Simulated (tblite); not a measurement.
# C4H8GeN (charge −1): saddle-point search

System: C4H8GeN, charge −1.
Method: GFN2-xTB saddle search (eigenvector following) and harmonic vibrations, gas phase (tblite 0.8.0).

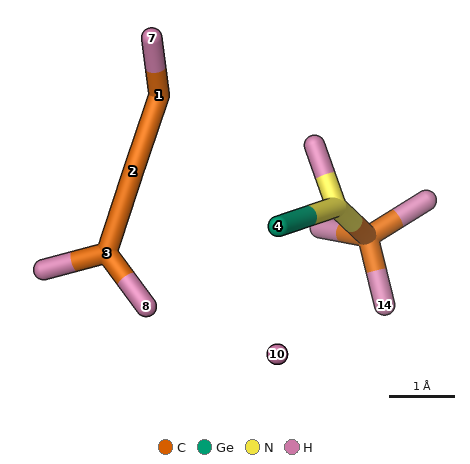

**Figure 1.** The starting structure (stick view, seen at a tilt; atoms are numbered from 1 in the order of the input). Sticks mark near contacts. Bond lengths as drawn: C–C 1.28 to 1.34 Å, C–H 1.08 to 1.10 Å, C–N 1.45 Å, Ge–N 1.88 Å and H–N 1.02 Å.

## Input file
```
{"job": {"xc": "GFN2-xTB", "basis": "xTB", "kind": "saddle"}, "charge": -1, "multiplicity": 1}
C     -2.284576     0.510995     0.007763
C     -1.817616    -0.527670    -0.567778
C     -1.187897    -1.347454    -1.416745
Ge    -0.019701    -1.067827     1.214924
N      0.840178     0.580899     0.970877
C      1.863305     1.390303     0.346574
H     -3.156192     0.549783     0.660797
H     -0.309102    -1.916062    -1.119930
H     -1.536480    -1.508253    -2.429196
H      1.172742    -2.692320     0.756712
H      0.006431     1.163703     1.026941
H      2.158776     2.218447     1.014921
H      1.516738     1.844878    -0.592735
H      2.753394     0.800581     0.126875
```

The first line tells a small driver script what to run in tblite; the rest is the geometry in Å.

Launched with:
```bash
OMP_NUM_THREADS=1 python <driver script> task.json out
```

## Log
```
step      E/eV     max force
  0    -477.42172   0.3191
  1    -477.47485   0.2993
  2    -477.52654   0.2774
  3    -477.56254   0.2571
  4    -477.60249   0.3866
  5    -477.63543   0.4995
  6    -477.68728   0.2722
  7    -477.73741   0.1778
  8    -477.77464   0.2206
  9    -477.80343   0.2551
 10    -477.82742   0.2799
 11    -477.85116   0.1733
 12    -477.86065   0.1349
 13    -477.86556   0.0935
 14    -477.86850   0.1428
 15    -477.87026   0.2860
 16    -477.87104   0.0386
 17    -477.87272   0.0378
 18    -477.87629   0.0746
 19    -477.87467   0.0586
 20    -477.87842   0.0937
 21    -477.88121   0.0485
 22    -477.88338   0.0353
 23    -477.88565   0.0438
 24    -477.88784   0.0468
 25    -477.88974   0.0604
 26    -477.89191   0.0303
 27    -477.89450   0.0535
 28    -477.89681   0.0579
 29    -477.89880   0.0567
 30    -477.90044   0.0698
 31    -477.90185   0.0510
 32    -477.90221   0.0276
 33    -477.90235   0.0173
 34    -477.90238   0.0041
 35    -477.90237   0.0102
 36    -477.90238   0.0000
lowest wavenumbers (cm-1): -186.5 37.2 52.8 137.9 181.0 186.1
```

## Trajectory as extended XYZ (Å, eV, eV/Å), 8 of the 12 frames kept, from step=0 to step=36
```
14
Properties=species:S:1:pos:R:3:forces:R:3 step=0 energy=-477.42172
C    -2.2846    0.5110    0.0078    0.0420  -0.0420   0.0400
C    -1.8176   -0.5277   -0.5678   -0.0100  -0.0340  -0.0270
C    -1.1879   -1.3475   -1.4167   -0.0480  -0.0300  -0.0540
Ge   -0.0197   -1.0678    1.2149    0.0010   0.0590   0.0310
N     0.8402    0.5809    0.9709   -0.0500   0.0390   0.0360
C     1.8633    1.3903    0.3466   -0.0060  -0.0540   0.0140
H    -3.1562    0.5498    0.6608    0.0360  -0.0670   0.0310
H    -0.3091   -1.9161   -1.1199   -0.0710  -0.0700  -0.0270
H    -1.5365   -1.5083   -2.4292   -0.0120   0.0740  -0.0930
H     1.1727   -2.6923    0.7567    0.1080   0.3000   0.0130
H     0.0064    1.1637    1.0269   -0.0220   0.0730   0.0090
H     2.1588    2.2184    1.0149    0.0470  -0.0520  -0.0180
H     1.5167    1.8449   -0.5927    0.0310  -0.0760  -0.0080
H     2.7534    0.8006    0.1269   -0.0480  -0.1220   0.0510
14
Properties=species:S:1:pos:R:3:forces:R:3 step=6 energy=-477.68728
C    -2.2920    0.5036   -0.1066   -0.1220  -0.0740   0.1000
C    -1.7572   -0.5219   -0.6405   -0.0120   0.0380  -0.0200
C    -1.1593   -1.3392   -1.5196    0.0210  -0.1290  -0.1280
Ge   -0.1388   -1.0153    1.2781    0.0150   0.0110  -0.0380
N     0.7236    0.6283    1.1077    0.0060   0.0700   0.0290
C     1.7910    1.2478    0.3592    0.0110  -0.0660   0.0540
H    -2.9537    0.5018    0.7676    0.1320  -0.0130  -0.1210
H    -0.1305   -1.6729   -1.3725   -0.1800   0.0900  -0.1310
H    -1.6811   -1.7116   -2.4064    0.1370   0.0390   0.2320
H     1.3647   -2.1852    0.8432    0.0390   0.1760  -0.0440
H    -0.0256    1.3081    1.2054    0.0160   0.0560   0.0460
H     2.3126    2.0060    0.9733    0.0050  -0.0730  -0.0410
H     1.4280    1.7566   -0.5448    0.0130  -0.0720  -0.0170
H     2.5183    0.4941    0.0557   -0.0810  -0.0530   0.0780
14
Properties=species:S:1:pos:R:3:forces:R:3 step=9 energy=-477.80343
C    -2.3026    0.4672   -0.1004   -0.0510  -0.0230   0.0530
C    -1.7087   -0.5162   -0.6528    0.0260  -0.0110  -0.0150
C    -1.0974   -1.2911   -1.5592    0.0860  -0.0450  -0.0190
Ge   -0.1956   -0.9557    1.3222    0.0180   0.0100  -0.0330
N     0.6932    0.6866    1.2470    0.1450   0.1590  -0.1370
C     1.7292    1.1376    0.3418   -0.0880  -0.0030   0.0790
H    -2.9117    0.4170    0.8068    0.0690  -0.0070  -0.0550
H    -0.0405   -1.5340   -1.4778   -0.1260   0.0640  -0.0700
H    -1.6276   -1.6871   -2.4220    0.0280  -0.0290   0.0660
H     1.3991   -1.9156    0.8186   -0.0270   0.0520  -0.0480
H     0.0120    1.4313    1.3660    0.0370   0.0260   0.0130
H     2.3343    1.9390    0.8090   -0.0400  -0.1400  -0.0760
H     1.3398    1.5316   -0.6133   -0.0080  -0.0910   0.1580
H     2.3765    0.2894    0.1142   -0.0700   0.0380   0.0830
14
Properties=species:S:1:pos:R:3:forces:R:3 step=16 energy=-477.87104
C    -2.1025    0.5230   -0.2666    0.0160  -0.0340  -0.0090
C    -1.5482   -0.5314   -0.7269   -0.0030   0.0060  -0.0140
C    -1.0735   -1.4301   -1.6029   -0.0200   0.0060   0.0050
Ge   -0.2527   -0.9209    1.3016    0.0100  -0.0020  -0.0060
N     0.7229    0.6985    1.4495   -0.0120   0.0140  -0.0010
C     1.6043    1.1511    0.4048    0.0020  -0.0050  -0.0020
H    -2.5381    0.6311    0.7298    0.0100   0.0030  -0.0130
H    -0.0145   -1.6114   -1.7165   -0.0220  -0.0040   0.0050
H    -1.7379   -1.9798   -2.2640    0.0180   0.0170   0.0220
H     1.2653   -1.7700    0.5794   -0.0050   0.0060   0.0010
H     0.1219    1.4675    1.7357    0.0160  -0.0220  -0.0040
H     2.2967    1.9269    0.7708   -0.0010   0.0000   0.0020
H     1.0729    1.5557   -0.4694    0.0010  -0.0010   0.0100
H     2.1836    0.2900    0.0747   -0.0100   0.0160   0.0040
14
Properties=species:S:1:pos:R:3:forces:R:3 step=19 energy=-477.87467
C    -2.0767    0.5343   -0.2990   -0.0010   0.0100   0.0000
C    -1.5410   -0.5360   -0.7385    0.0050  -0.0050  -0.0030
C    -1.0934   -1.4660   -1.5963   -0.0020  -0.0080  -0.0010
Ge   -0.2344   -0.9417    1.2800    0.0460  -0.0250  -0.0220
N     0.7285    0.6826    1.4557    0.0030  -0.0060   0.0010
C     1.6023    1.1691    0.4213    0.0020   0.0040   0.0030
H    -2.4989    0.6785    0.6973    0.0030   0.0060  -0.0010
H    -0.0396   -1.6652   -1.7233    0.0030  -0.0050  -0.0030
H    -1.7746   -2.0125   -2.2412   -0.0040  -0.0040   0.0030
H     1.2589   -1.7380    0.5470   -0.0480   0.0290   0.0170
H     0.1263    1.4395    1.7665   -0.0040   0.0020   0.0080
H     2.2915    1.9399    0.8049   -0.0040  -0.0020   0.0010
H     1.0649    1.5933   -0.4396   -0.0040   0.0050   0.0010
H     2.1862    0.3222    0.0652    0.0040   0.0010  -0.0030
14
Properties=species:S:1:pos:R:3:forces:R:3 step=26 energy=-477.89191
C    -1.9513    0.5810   -0.4034    0.0120  -0.0260  -0.0100
C    -1.4835   -0.5437   -0.7737   -0.0040   0.0070  -0.0050
C    -1.1278   -1.5658   -1.5732   -0.0040   0.0090   0.0100
Ge   -0.1933   -0.9967    1.2314    0.0020   0.0010  -0.0030
N     0.7574    0.6272    1.4999    0.0010   0.0040  -0.0020
C     1.5594    1.2131    0.4606    0.0000  -0.0010   0.0040
H    -2.3310    0.8387    0.5851    0.0070   0.0010  -0.0080
H    -0.0932   -1.8258   -1.7462   -0.0160  -0.0010   0.0020
H    -1.8673   -2.0978   -2.1650    0.0020   0.0010   0.0070
H     1.2045   -1.6470    0.4428    0.0020   0.0020  -0.0040
H     0.1676    1.3466    1.9087    0.0030  -0.0050   0.0000
H     2.2429    1.9813    0.8599   -0.0020  -0.0010   0.0040
H     0.9629    1.6735   -0.3414    0.0010   0.0030   0.0040
H     2.1528    0.4156    0.0145   -0.0020   0.0070   0.0030
14
Properties=species:S:1:pos:R:3:forces:R:3 step=29 energy=-477.89880
C    -1.8746    0.5881   -0.5043    0.0090  -0.0430   0.0070
C    -1.4806   -0.5784   -0.8216   -0.0040  -0.0090  -0.0220
C    -1.2144   -1.6761   -1.5573   -0.0200   0.0430   0.0310
Ge   -0.1519   -1.0215    1.1556    0.0050   0.0050  -0.0030
N     0.7607    0.6084    1.5120    0.0050   0.0220  -0.0170
C     1.5674    1.2788    0.5295   -0.0040  -0.0040   0.0080
H    -2.1950    0.9409    0.4750    0.0160  -0.0120  -0.0340
H    -0.2029   -1.9906   -1.7709   -0.0140   0.0040   0.0020
H    -2.0068   -2.2023   -2.0831    0.0150   0.0150   0.0150
H     1.2431   -1.5744    0.3073   -0.0020   0.0020   0.0000
H     0.1672    1.2892    1.9776    0.0080  -0.0150  -0.0060
H     2.2480    2.0134    0.9941   -0.0120  -0.0160  -0.0060
H     0.9754    1.8036   -0.2366    0.0040  -0.0060   0.0170
H     2.1643    0.5208    0.0226   -0.0060   0.0150   0.0090
14
Properties=species:S:1:pos:R:3:forces:R:3 step=36 energy=-477.90238
C    -1.7691    0.5855   -0.6341    0.0000   0.0000   0.0000
C    -1.4729   -0.6227   -0.8806    0.0000   0.0000   0.0000
C    -1.3132   -1.7958   -1.5256    0.0000   0.0000   0.0000
Ge   -0.1007   -1.0437    1.0711    0.0000   0.0000   0.0000
N     0.7716    0.5840    1.5234    0.0000   0.0000   0.0000
C     1.5656    1.3529    0.6080    0.0000   0.0000   0.0000
H    -2.0180    1.0484    0.3157    0.0000   0.0000   0.0000
H    -0.3346   -2.1797   -1.7760    0.0000   0.0000   0.0000
H    -2.1606   -2.2987   -1.9823    0.0000   0.0000   0.0000
H     1.2758   -1.4822    0.1502    0.0000   0.0000   0.0000
H     0.1831    1.2082    2.0670    0.0000   0.0000   0.0000
H     2.2531    2.0353    1.1372    0.0000   0.0000   0.0000
H     0.9647    1.9554   -0.0909    0.0000   0.0000   0.0000
H     2.1552    0.6532    0.0169    0.0000   0.0000   0.0000
```

## Results in brief

- outcome: converged
- total energy: −477.9024 eV
- point group: C1
- hardware: 1 CPU thread, shared host
- wall time: 5.9 s
- peak memory: 0.2 GiB

Hardware used: one thread of Arm Neoverse V1. The machine was shared with other jobs.
